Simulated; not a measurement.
# The band structure of puckered SnSe 3 layers in an electric field

Puckered SnSe 3 layers; a = 4.311 Å and b = 4.232 Å in the plane. Computed with PBE (a plane-wave cutoff of 420 eV and 10 × 10 × 1 k-points). The field stands at right angles to the layer. Each panel has its zero at its own valence-band top.

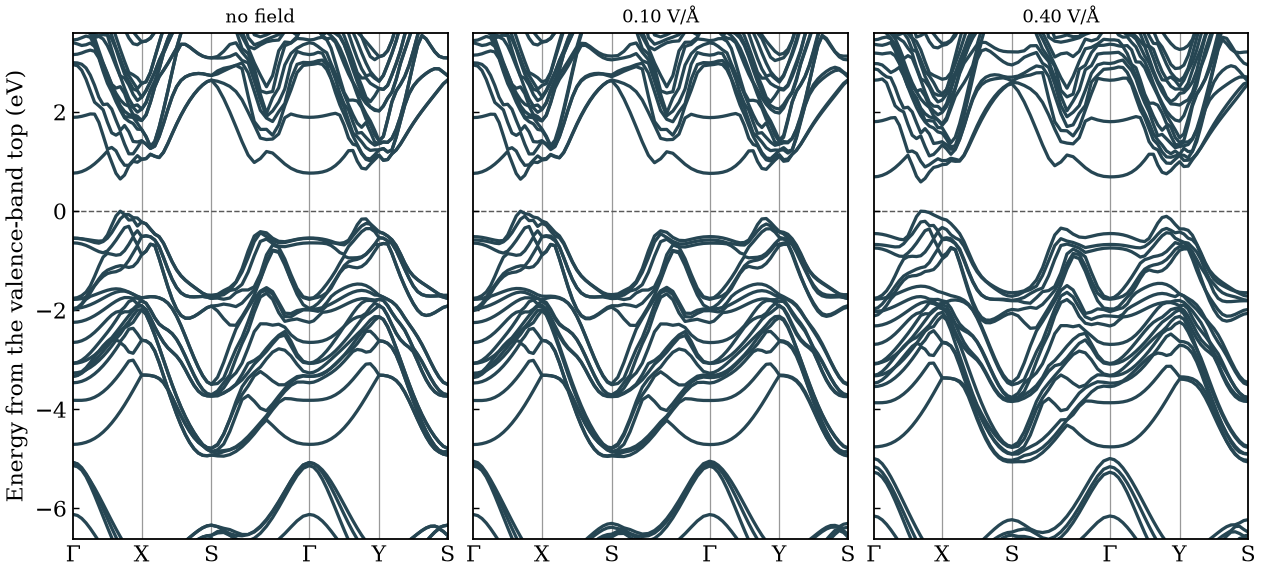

| field | gap on the path (eV) | smallest vertical gap (eV) | valence top | conduction bottom |
| --- | --- | --- | --- | --- |
| no field | 0.65 | 0.65 | between X and Γ (about 31 % of the way from X) | between X and Γ (about 31 % of the way from X) |
| 0.10 V/Å | 0.65 | 0.65 | between X and Γ (about 31 % of the way from X) | between X and Γ (about 31 % of the way from X) |
| 0.40 V/Å | 0.59 | 0.59 | between X and Γ (about 31 % of the way from X) | between X and Γ (about 31 % of the way from X) |

The gap on this path is largest with no field, 0.65 eV, and smallest with 0.40 V/Å, 0.59 eV. Spin–orbit coupling is left out.

What the underlying runs cost (PBE-D3(BJ), SnSe, 12 atoms, k-mesh 10×10×1, cutoff 420 eV), all on 4 threads of Arm Neoverse V1, shared host:

| run | runs | wall time |
| --- | --- | --- |
| SCF, bands and DOS | 1 | 3.8 min |
| SCF and bands | 2 | 4.2 to 4.3 min each |
